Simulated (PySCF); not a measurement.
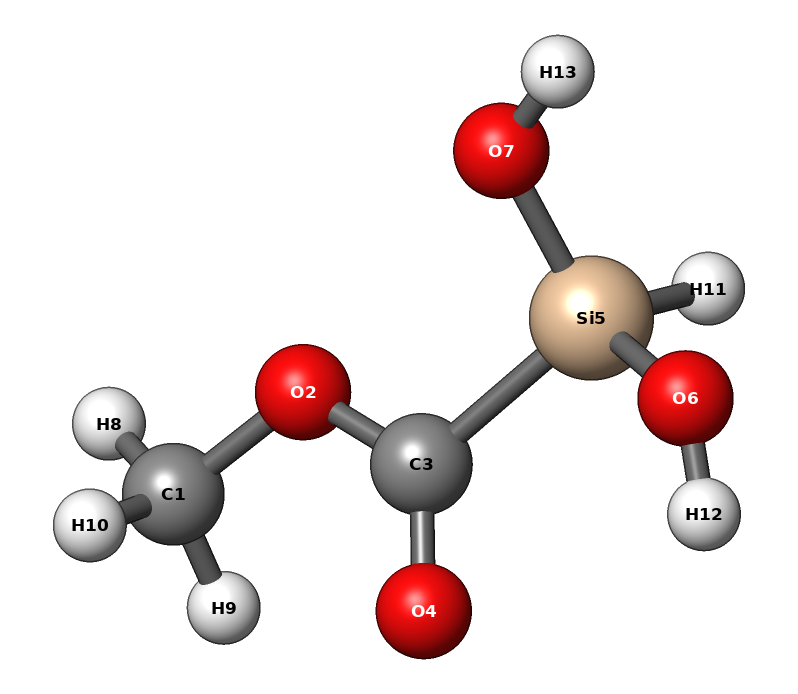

Every bond is drawn as one stick. The computed structure is the end point of a GFN2-xTB optimisation. No frequency run is at hand to confirm it as a minimum. Method: PBE0/pcSseg-1 (PySCF 2.14.0).

Question. Which bond has the highest Mayer bond order?

Answer. C3–O4, 1.87, at a length of 1.212 Å.

Question. Which bond has the lowest Mayer bond order?

Answer. C3–Si5, 0.77, at 1.912 Å.

List the Mayer bond orders of C1–O2, C1–H8, C1–H9, C1–H10, O2–C3, C3–O4, C3–Si5, Si5–O6, Si5–O7, Si5–H11, O6–H12, O7–H13.

```
   bond  Mayer order  length (Å)
  C1–O2         0.86       1.424
  C1–H8         0.97       1.087
  C1–H9         0.96       1.092
 C1–H10         0.97       1.092
  O2–C3         1.10       1.331
  C3–O4         1.87       1.212
 C3–Si5         0.77       1.912
 Si5–O6         1.05       1.625
 Si5–O7         1.10       1.613
Si5–H11         0.89       1.460
 O6–H12         0.93       0.954
 O7–H13         0.93       0.954
```

The geometry is semi-empirical. Around Si such bond lengths and angles can be off by a tenth of an ångström or more and by several degrees, and values that hang on the shape move with them.

The PBE0/pcSseg-1 NMR shielding run behind this (13 atoms in its input) needed 19 s (wall time) on one thread of Arm Neoverse V2, with a peak memory of 0.72 GiB. The host was shared with other jobs, which can slow a run.
